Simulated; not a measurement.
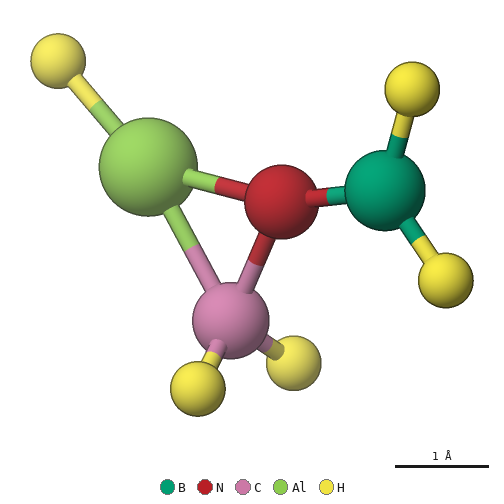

The picture shows the input geometry.

Input file:

```yaml
crystal:
  periodic: [false, false, false]
  atoms:
    - {symbol: B, position_ang: [-0.305227, 1.091635, -1.110214]}
    - {symbol: N, position_ang: [-0.198174, 0.253267, -0.007940]}
    - {symbol: C, position_ang: [0.703111, -0.968258, 0.144676]}
    - {symbol: Al, position_ang: [-0.428350, -0.462216, 1.587784]}
    - {symbol: H, position_ang: [0.358106, 0.892022, -2.094483]}
    - {symbol: H, position_ang: [-1.070499, 2.017138, -1.061891]}
    - {symbol: H, position_ang: [0.462006, -1.780965, -0.540259]}
    - {symbol: H, position_ang: [1.767603, -0.736379, 0.115498]}
    - {symbol: H, position_ang: [-1.200277, -0.352546, 2.949828]}
basis:
  gaussian: {orbitals: "6-31G*"}
hamiltonian: {xc: {name: revPBE}, dispersion: d4}
md: {timestep: 1 fs, n_steps: 50, ensemble: nvt_langevin, temperature: 700, initial_velocities: maxwell_boltzmann, friction: 0.01, seed: 726}
```

Command:

```sh
dft run in.yaml --threads 2 --pin off --events-out ev --progress --plain --max-ram 4352MiB
```

What the program printed (its end):

```
mean field -9877.36189392 eV, -362.9863544851 hartree, gradient 3.6e-5 eV, S^2 0.000000; 1 other end points of the search recorded, 0 dependent functions left out
the calculation of the forces begins
reference -9877.36194694 eV, -362.9863564337 hartree; 18, 18 occupied and 56, 56 virtual orbitals, 912 factors
md step    50: t =    50.00 fs  T =   335.8 K  F+E_penalty+E_count = -9877.87221852 eV  E_kin = 0.390624 eV  (29 SCF iters, 5 dispersion substeps)
Total energy: -9877.87227155 eV, -363.0051105171 hartree
Atom 0 at    -0.326012     1.150284    -1.032604 Å, force     0.841570    -0.707338    -0.886110 eV/Å
Atom 1 at    -0.079824     0.334320     0.124095 Å, force    -0.072370     2.072968    -3.172186 eV/Å
Atom 2 at     0.727183    -0.953386     0.113990 Å, force    -0.026154    -0.308508     0.455151 eV/Å
Atom 3 at    -0.458926    -0.519387     1.558160 Å, force     0.294789    -1.175708     1.028709 eV/Å
Atom 4 at     0.106268     0.614085    -2.176695 Å, force    -0.713990     0.959176     1.419121 eV/Å
Atom 5 at    -0.823976     2.308101    -0.969650 Å, force     0.245592    -1.060436     0.049957 eV/Å
Atom 6 at     0.569599    -1.756190    -0.627585 Å, force    -0.039080     0.421807    -0.180900 eV/Å
Atom 7 at     1.755155    -0.685059     0.314506 Å, force     0.770628    -0.341913    -0.184020 eV/Å
Atom 8 at    -1.518853    -0.229714     2.544062 Å, force    -1.300986     0.139951     1.470277 eV/Å
Dipole moment:     0.023817    -0.347019     0.473729 e Å
```

The calculation finished and met its thresholds.

Cost: the run behind this (9 atoms in its input) took 53 s of wall time on 2 threads of Arm Neoverse V2. The host was shared with other jobs. The program was a development build.
